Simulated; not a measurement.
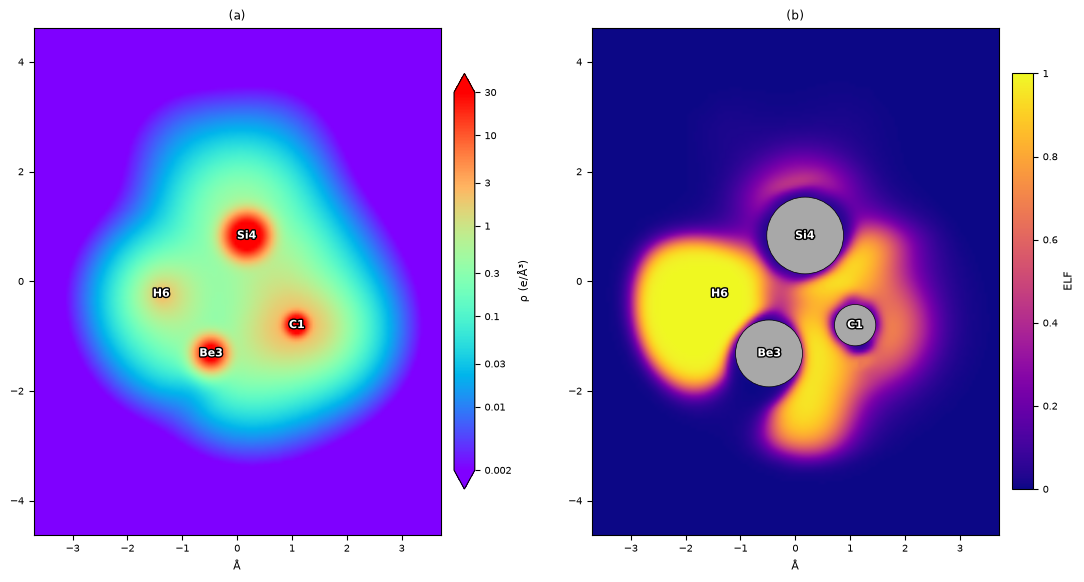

C₂H₇BeSi (charge +1). (a) total electron density; (b) ELF on the plane of atoms C1, Be3 and H6. Grey discs cover the atomic cores in the ELF map.

Geometry: B3LYP-D3(BJ)/def2-SVP.

Computed with an electronic-structure code, isolated molecule in a Gaussian basis; Kohn-Sham density functional theory, functional PBE0.

```xyz
11

C     1.4501    0.0317    0.2675
C    -1.6213   -0.4411    1.2716
Be    1.5786    1.0631    1.5524
Si   -0.3273    0.5894    0.4554
H    -0.7605    1.7422   -0.3625
H     0.3242    1.6100    1.9055
H     1.9060    0.3221   -0.6941
H     1.5978   -1.0467    0.4488
H    -1.1918   -1.1491    1.9959
H    -2.1380   -1.0226    0.4866
H    -2.3748    0.1895    1.7697
```

Q: Read the bonding off the picture.

A:
- Atoms in the plane: C, Be, Si and H.
- C–Be (1.65 Å): ρ is about 1 e/Å³ halfway; the ELF peaks at about 0.95 between the atoms, as expected for a shared but strongly polarised pair.
- C–Si (1.87 Å): the density is about 0.94 e/Å³ at the midpoint; the ELF peaks at about 0.95 between the atoms (a covalent bond).
- Be–Si (2.25 Å): the density is about 0.42 e/Å³ at the midpoint; the ELF reaches about 0.55 near the midpoint.
- Be–H (1.41 Å): ρ is about 0.56 e/Å³ halfway; the ELF climbs to about 1 towards the hydrogen.

Cost: the run behind this (11 atoms in its input) needed 5.4 s of wall time on 2 threads of Arm Neoverse V1. Command: `dft run input.yaml --threads 2 --pin off --max-ram 4350MiB --events-out events.jsonl --progress --plain --runs-dir runs`. The host was shared with other jobs. The program was a development build.
